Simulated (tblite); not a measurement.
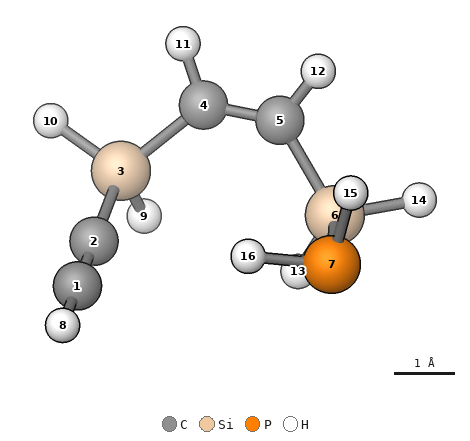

**Figure 1.** The starting structure (ball-and-stick view, seen at a tilt; atoms are numbered from 1 in the order of the input). Bond lengths as drawn: C–C 1.21 to 1.34 Å, C–H 1.06 to 1.09 Å, C–Si 1.84 to 1.87 Å, H–P 1.42 Å, H–Si 1.47 to 1.49 Å and P–Si 2.21 Å.

C4H9PSi2: geometry relaxation

System: C4H9PSi2.
Method: GFN2-xTB geometry optimisation, gas phase (tblite 0.8.0).

It belongs to a series of runs on one base structure; here: constitutional isomer.

**Input**
```
{"job": {"kind": "relax", "xc": "GFN2-xTB", "basis": "xTB"}, "charge": 0, "multiplicity": 1}
C     -1.567200    -2.626200    -0.290000
C     -1.741800    -1.463800    -0.011700
Si    -1.975900     0.330400     0.446100
C     -0.483900     1.043600     1.245800
C      0.745900     1.277000     0.775400
Si     1.445400     1.005000    -0.910200
P      2.383500    -1.000400    -0.907000
H     -1.424800    -3.643200    -0.541600
H     -2.285100     1.123100    -0.772600
H     -3.131800     0.472700     1.382700
H     -0.683800     1.276400     2.293300
H      1.480800     1.705700     1.442500
H      0.388500     1.064000    -1.935100
H      2.498300     2.020400    -1.183300
H      3.064600    -0.871000     0.328900
H      1.279800    -1.704800    -0.348000
```

The first line tells a small driver script what to run in tblite; the rest is the geometry in Å.

Machine: 1 CPU thread, shared host.

Run as:
```bash
OMP_NUM_THREADS=1 python <driver script> task.json out
```

**The program's output**
```
step      E/eV     max force
  0    -516.79576    1.488
  1    -516.86054    0.867
  2    -516.87973    1.784
  3    -516.89742    0.721
  4    -516.91082    0.350
  5    -516.92026    0.318
  6    -516.93278    0.291
  7    -516.93624    0.188
  8    -516.94017    0.136
  9    -516.94265    0.158
 10    -516.94475    0.132
 11    -516.94624    0.098
 12    -516.94774    0.113
 13    -516.94901    0.109
 14    -516.94997    0.075
 15    -516.95066    0.054
 16    -516.95121    0.052
 17    -516.95166    0.051
 18    -516.95203    0.048
 19    -516.95243    0.051
 20    -516.95298    0.074
 21    -516.95371    0.088
 22    -516.95444    0.072
 23    -516.95498    0.047
 24    -516.95541    0.055
 25    -516.95593    0.069
 26    -516.95669    0.092
 27    -516.95756    0.106
 28    -516.95820    0.074
 29    -516.95853    0.041
 30    -516.95874    0.039
 31    -516.95900    0.054
 32    -516.95935    0.073
 33    -516.95966    0.061
 34    -516.95984    0.029
 35    -516.95995    0.026
 36    -516.96007    0.034
 37    -516.96023    0.046
 38    -516.96042    0.044
 39    -516.96057    0.028
 40    -516.96068    0.029
 41    -516.96081    0.032
 42    -516.96100    0.039
 43    -516.96121    0.037
 44    -516.96139    0.027
 45    -516.96151    0.030
 46    -516.96163    0.044
 47    -516.96182    0.057
 48    -516.96203    0.048
 49    -516.96219    0.028
 50    -516.96228    0.022
 51    -516.96235    0.026
 52    -516.96245    0.036
 53    -516.96257    0.036
 54    -516.96268    0.026
 55    -516.96276    0.025
 56    -516.96285    0.029
 57    -516.96298    0.038
 58    -516.96312    0.037
 59    -516.96322    0.023
 60    -516.96326    0.016
 61    -516.96330    0.020
 62    -516.96334    0.021
 63    -516.96340    0.025
 64    -516.96344    0.016
 65    -516.96346    0.012
 66    -516.96347    0.011
 67    -516.96350    0.018
 68    -516.96353    0.025
 69    -516.96355    0.019
 70    -516.96357    0.008
```

**Trajectory as extended XYZ (Å, eV, eV/Å), 7 of the 71 frames kept, from step=0 to step=70**
```
16
Properties=species:S:1:pos:R:3:forces:R:3 step=0 energy=-516.79576
C    -1.5672   -2.6262   -0.2900   -0.0690   0.4390   0.1010
C    -1.7418   -1.4638   -0.0117    0.0900  -0.2350  -0.0010
Si   -1.9759    0.3304    0.4461   -1.1860  -0.2770  -0.8550
C    -0.4839    1.0436    1.2458    0.9630   0.2870   0.7380
C     0.7459    1.2770    0.7754   -0.6570   0.2880   0.6390
Si    1.4454    1.0050   -0.9102   -0.0220   0.3310  -0.8320
P     2.3835   -1.0004   -0.9070    0.1220  -0.8580   0.3880
H    -1.4248   -3.6432   -0.5416   -0.0230   0.1730   0.0360
H    -2.2851    1.1231   -0.7726    0.0400  -0.2350   0.1170
H    -3.1318    0.4727    1.3827    0.3250  -0.1670  -0.1890
H    -0.6838    1.2764    2.2933    0.2660   0.0560  -0.0050
H     1.4808    1.7057    1.4425    0.0570   0.0840   0.3460
H     0.3885    1.0640   -1.9351    0.1560  -0.0560   0.0370
H     2.4983    2.0204   -1.1833   -0.2160  -0.2320   0.0670
H     3.0646   -0.8710    0.3289   -0.3920  -0.0300  -0.4180
H     1.2798   -1.7048   -0.3480    0.5460   0.4320  -0.1690
16
Properties=species:S:1:pos:R:3:forces:R:3 step=12 energy=-516.94774
C    -1.5691   -2.5918   -0.2862    0.0160   0.0600   0.0110
C    -1.7275   -1.4317   -0.0101    0.0590  -0.0330  -0.0210
Si   -1.9879    0.3542    0.4095   -0.0190  -0.0060  -0.0130
C    -0.4772    1.0538    1.2966   -0.0310  -0.0330   0.0950
C     0.7345    1.3125    0.8095   -0.0020   0.1040   0.0440
Si    1.4179    0.9886   -0.9140   -0.0220  -0.0060   0.0200
P     2.3938   -1.0326   -0.9325    0.0160  -0.0540  -0.0260
H    -1.4265   -3.6064   -0.5290   -0.0040   0.0070   0.0040
H    -2.2895    1.0875   -0.8248    0.0280   0.0050  -0.0150
H    -3.1104    0.4178    1.3554   -0.0320   0.0020   0.0020
H    -0.6403    1.2702    2.3510   -0.0230   0.0060  -0.0340
H     1.4672    1.7323    1.4975    0.0340  -0.0260  -0.0130
H     0.4037    1.0279   -1.9649   -0.0560  -0.0360  -0.0280
H     2.4690    1.9739   -1.1826    0.0440   0.0470  -0.0110
H     3.0172   -0.8714    0.2927    0.0230   0.0050  -0.0020
H     1.3177   -1.6758   -0.3529   -0.0320  -0.0420  -0.0140
16
Properties=species:S:1:pos:R:3:forces:R:3 step=23 energy=-516.95498
C    -1.5381   -2.5753   -0.2866    0.0000   0.0110   0.0060
C    -1.6719   -1.4117   -0.0149   -0.0270  -0.0180   0.0050
Si   -1.9799    0.3640    0.4091    0.0120   0.0370  -0.0110
C    -0.4869    1.0712    1.3195    0.0240  -0.0340   0.0210
C     0.7228    1.3319    0.8257    0.0250  -0.0160   0.0190
Si    1.3965    0.9826   -0.9012   -0.0340   0.0050   0.0140
P     2.3764   -1.0385   -0.9506    0.0110  -0.0370   0.0160
H    -1.4177   -3.5932   -0.5249    0.0370  -0.0130  -0.0090
H    -2.2503    1.0970   -0.8317    0.0000   0.0170  -0.0230
H    -3.1293    0.4144    1.3237   -0.0100  -0.0090  -0.0020
H    -0.6551    1.2773    2.3741    0.0060   0.0390  -0.0200
H     1.4721    1.7359    1.5053   -0.0140   0.0080   0.0080
H     0.3737    0.9841   -1.9484   -0.0190   0.0130   0.0070
H     2.4487    1.9691   -1.1851   -0.0200  -0.0050  -0.0080
H     3.0142   -0.8921    0.2683    0.0350   0.0020   0.0030
H     1.3173   -1.7078   -0.3670   -0.0260   0.0000  -0.0270
16
Properties=species:S:1:pos:R:3:forces:R:3 step=35 energy=-516.95995
C    -1.5007   -2.5607   -0.2867    0.0120  -0.0050  -0.0060
C    -1.6618   -1.3997   -0.0185    0.0070   0.0070   0.0040
Si   -1.9683    0.3780    0.4028   -0.0230  -0.0020  -0.0040
C    -0.4889    1.0809    1.3392   -0.0030  -0.0010  -0.0100
C     0.7265    1.3238    0.8507   -0.0020  -0.0120   0.0000
Si    1.3737    0.9569   -0.8823    0.0090   0.0040  -0.0090
P     2.3669   -1.0587   -0.9679   -0.0100   0.0200   0.0000
H    -1.3557   -3.5759   -0.5251    0.0140   0.0040   0.0000
H    -2.2056    1.1236   -0.8377   -0.0120   0.0060  -0.0200
H    -3.1448    0.4183    1.2816   -0.0050   0.0120   0.0230
H    -0.6730    1.3203    2.3831    0.0090   0.0040   0.0060
H     1.4739    1.7425    1.5222   -0.0020  -0.0030   0.0150
H     0.3220    0.9614   -1.9009   -0.0050  -0.0090   0.0000
H     2.3998    1.9595   -1.1995    0.0120  -0.0070  -0.0020
H     3.0211   -0.9274    0.2453   -0.0040  -0.0090   0.0000
H     1.3073   -1.7339   -0.3912    0.0040  -0.0080   0.0020
16
Properties=species:S:1:pos:R:3:forces:R:3 step=47 energy=-516.96182
C    -1.4623   -2.5392   -0.2883    0.0000   0.0280   0.0090
C    -1.6582   -1.3839   -0.0166    0.0070  -0.0250  -0.0040
Si   -1.9817    0.3924    0.4004   -0.0150  -0.0140  -0.0240
C    -0.4995    1.0888    1.3355   -0.0120   0.0020   0.0270
C     0.7225    1.3154    0.8566    0.0160   0.0090   0.0140
Si    1.3683    0.9498   -0.8765    0.0090  -0.0560   0.0040
P     2.3607   -1.0668   -0.9763   -0.0110   0.0140   0.0030
H    -1.2915   -3.5508   -0.5261    0.0060   0.0120   0.0000
H    -2.2239    1.1261   -0.8475   -0.0130   0.0070   0.0070
H    -3.1483    0.4426    1.2913   -0.0190  -0.0040   0.0040
H    -0.6839    1.3287    2.3798    0.0020  -0.0010  -0.0070
H     1.4664    1.7212    1.5399    0.0200   0.0000  -0.0180
H     0.3019    0.9439   -1.8792    0.0010   0.0070  -0.0180
H     2.3983    1.9416   -1.2090    0.0080   0.0180   0.0030
H     3.0195   -0.9503    0.2358   -0.0090  -0.0020  -0.0010
H     1.3040   -1.7506   -0.4045    0.0080   0.0040   0.0010
16
Properties=species:S:1:pos:R:3:forces:R:3 step=58 energy=-516.96312
C    -1.4253   -2.5151   -0.2870   -0.0060   0.0300   0.0060
C    -1.6503   -1.3653   -0.0149    0.0020  -0.0330  -0.0110
Si   -1.9970    0.4058    0.4041   -0.0030  -0.0040  -0.0170
C    -0.5075    1.0945    1.3366   -0.0130   0.0060   0.0150
C     0.7179    1.3012    0.8567    0.0060   0.0200   0.0040
Si    1.3626    0.9336   -0.8770   -0.0020  -0.0360   0.0090
P     2.3571   -1.0806   -0.9812   -0.0070   0.0010   0.0120
H    -1.2315   -3.5220   -0.5266    0.0030   0.0070   0.0010
H    -2.2579    1.1399   -0.8403    0.0120   0.0060   0.0100
H    -3.1660    0.4478    1.2930   -0.0010  -0.0090   0.0150
H    -0.6900    1.3400    2.3803    0.0110   0.0000  -0.0180
H     1.4713    1.7005    1.5343   -0.0120  -0.0090  -0.0010
H     0.3023    0.9346   -1.8862   -0.0050   0.0020  -0.0110
H     2.3918    1.9305   -1.1988    0.0100   0.0080  -0.0040
H     3.0125   -0.9681    0.2329    0.0020   0.0050  -0.0020
H     1.3026   -1.7684   -0.4106    0.0010   0.0060  -0.0080
16
Properties=species:S:1:pos:R:3:forces:R:3 step=70 energy=-516.96357
C    -1.4104   -2.5045   -0.2888   -0.0010   0.0030  -0.0030
C    -1.6495   -1.3569   -0.0203    0.0010  -0.0050  -0.0060
Si   -2.0044    0.4106    0.4059    0.0020  -0.0040   0.0000
C    -0.5136    1.0987    1.3359    0.0030   0.0020  -0.0010
C     0.7126    1.2975    0.8544    0.0020   0.0050   0.0000
Si    1.3587    0.9238   -0.8780   -0.0010   0.0010   0.0020
P     2.3557   -1.0877   -0.9806    0.0000  -0.0020   0.0020
H    -1.2052   -3.5094   -0.5270    0.0000   0.0010  -0.0010
H    -2.2624    1.1570   -0.8310   -0.0070   0.0010   0.0020
H    -3.1679    0.4372    1.3031   -0.0020   0.0000   0.0000
H    -0.6932    1.3491    2.3783    0.0050   0.0010  -0.0010
H     1.4678    1.6925    1.5318    0.0000   0.0030   0.0010
H     0.3038    0.9279   -1.8938   -0.0010  -0.0020   0.0040
H     2.3910    1.9205   -1.1961   -0.0020  -0.0020  -0.0020
H     3.0092   -0.9721    0.2341    0.0000   0.0000   0.0020
H     1.3004   -1.7754   -0.4127   -0.0010  -0.0020   0.0010
```

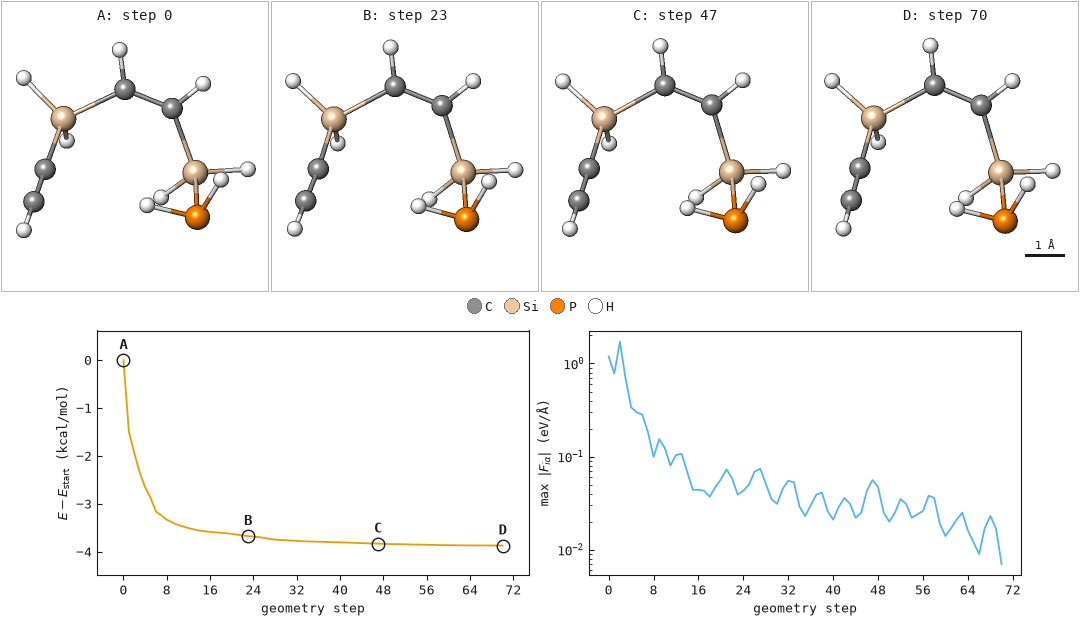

**Figure 2.** Frames of the relaxation (ball-and-stick view, seen at a tilt) above the curves, on which the letters mark them (steps are counted from 0).

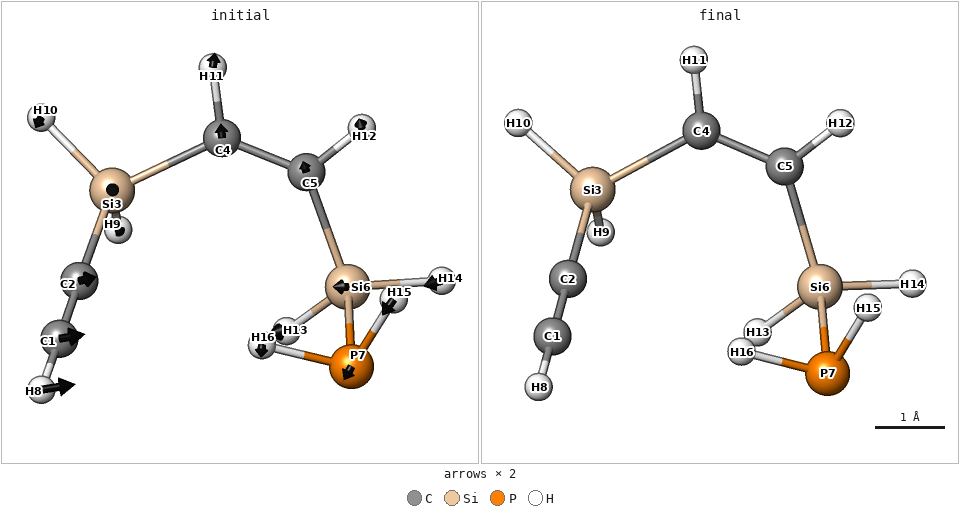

**Figure 3.** Before (left) and after (right) the relaxation, at one scale (ball-and-stick view, seen at a tilt). The black arrows give the displacements, magnified 2 times. The largest move after the best rigid fit is that of H8, 0.26 Å. Largest moves by element: H 0.26 Å, C 0.20 Å, Si 0.12 Å, P 0.12 Å. Distances before and after: Si3–C4 1.837 → 1.887 Å, C5–Si6 1.845 → 1.886 Å, Si6–P7 2.214 → 2.247 Å, P7–H15 1.417 → 1.384 Å. Among the angles that change: C5–Si6–P7 107.0° → 111.8°, Si3–C4–H11 110.6° → 115.2°, Si3–C4–C5 131.4° → 127.1°. The energy falls by 3.87 kcal/mol in 70 geometry steps. The largest force component goes from 1.2 to 0.007 eV/Å. (Atoms are counted from 1 in the order of the input.)

**Key numbers**

| quantity | value |
| --- | --- |
| outcome | converged |
| total energy | −516.9636 eV |
| peak memory | 0.18 GiB |

The GFN2-xTB geometry optimisation behind this (16 atoms in its input) took 0.47 s (wall time) on one thread of Arm Neoverse V2. The machine was shared with other jobs, which can slow a run.
